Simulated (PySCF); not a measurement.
## Electronic structure of C$_{4}$H$_{10}$O (SMILES CC(C)(C)O) in real space

```xyz
15

C    -1.1652   -0.8195    0.2288
C     0.0806    0.0560    0.2225
C    -0.1034    1.2460   -0.7097
C     1.3034   -0.7510   -0.1720
O     0.3493    0.5185    1.5449
H    -2.0403   -0.2434    0.5450
H    -1.3725   -1.2206   -0.7661
H    -1.0353   -1.6539    0.9207
H    -0.9696    1.8432   -0.4080
H     0.7808    1.8857   -0.6827
H    -0.2671    0.9207   -1.7399
H     1.1815   -1.1751   -1.1705
H     1.4610   -1.5653    0.5376
H     2.1915   -0.1162   -0.1679
H    -0.4003    1.0469    1.8330
```

Geometry: PBE0-D3(BJ)/def2-TZVP.

These are results of PBE0/aug-cc-pVTZ, SCF density, gas phase (PySCF), not measurements.

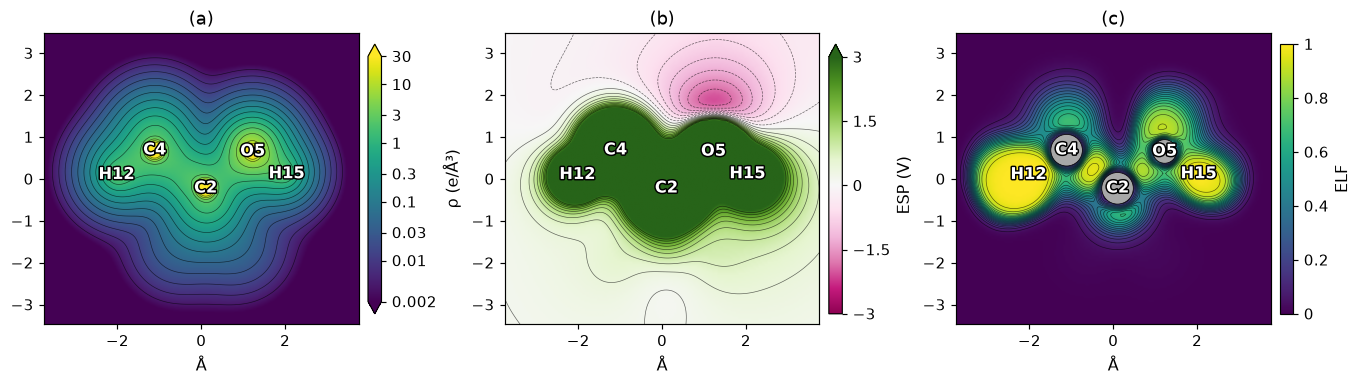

Figure 1. (a) electron density; (b) electrostatic potential; (c) ELF on the plane of atoms C2, O5 and H15. Grey discs cover the atomic cores in the ELF map.

Q: Describe what can be read from this map.

A: The section cuts through C, O and H sites.
C–O (1.43 Å): the density is about 2 e/Å³ at the midpoint, with its minimum of 1.7 e/Å³ about 0.5 Å from C; the ELF peaks at about 0.90 between the atoms: a polar covalent bond.
C–C (1.52 Å): ρ is about 1.7 e/Å³ halfway; the ELF peaks at about 0.95 between the atoms: localised, covalent bonding.
O–H (0.96 Å): the density is about 3.8 e/Å³ at the midpoint; the ELF climbs to about 1 towards the hydrogen, as it does in any bond to H: an ordinary covalent bond to hydrogen.
C–H (1.09 Å): ρ is about 2 e/Å³ halfway; the ELF climbs to about 1 towards the hydrogen: a covalent bond by its length.
The ELF also peaks beside O5, away from the bonds: lone-pair regions.
In this plane, outside the dense part of the molecule, the potential is most negative (−2.1 V) near O5.

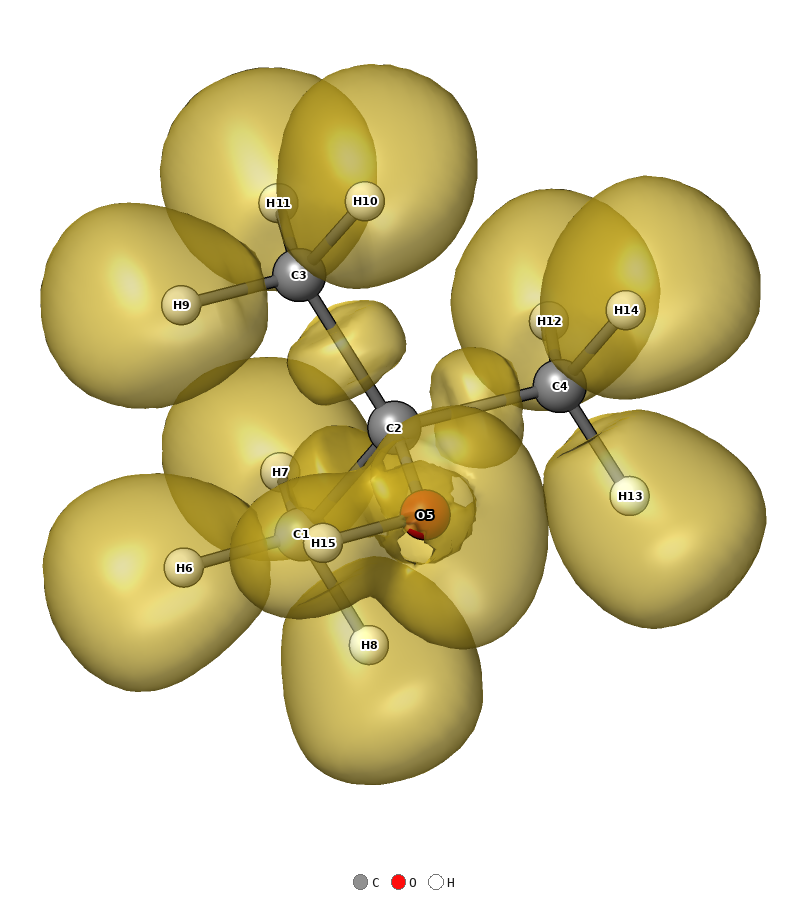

Figure 2. Isosurface of the electron localisation function at 0.75 (yellow), seen at an oblique angle. Only the valence region is drawn (cores and ρ < 0.01 e/Å³ removed).

Q: Where are the electrons localised?

A: At this value the surface marks out three regions between bonded C–C atoms (shared pairs), nine regions around hydrogen nuclei and one joined region spread over several atoms (H, O), in which their bonds and any lone pairs are merged.

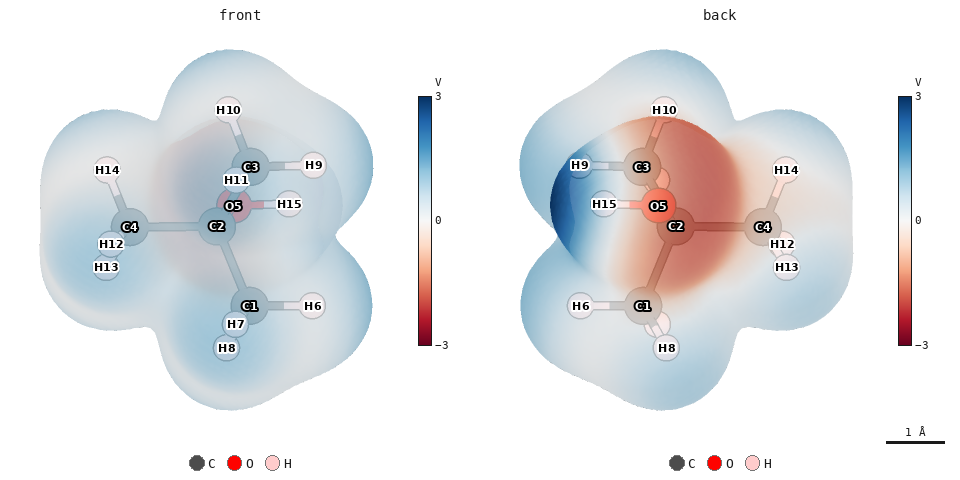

Figure 3. The electrostatic potential painted on the density surface at 0.004 e/bohr³, seen from the front and from behind; the colour scale runs from red (negative) to blue (positive).

Q: Where is the surface potential most negative and most positive?

A: The most negative region (about −1.8 V) lies over O5, the most positive (about +2.8 V) over H15. O5 is a likely acceptor of a hydrogen bond.

Q: What dipole moment does the calculation give?

A: Its dipole moment is 1.57 D.

The TDDFT PBE0/aug-cc-pVTZ run behind this (15 atoms in its input) took 78 s (wall time) on 2 threads of Intel Xeon Platinum 8259CL, with a peak memory of 2.1 GiB. The host was shared with other jobs.
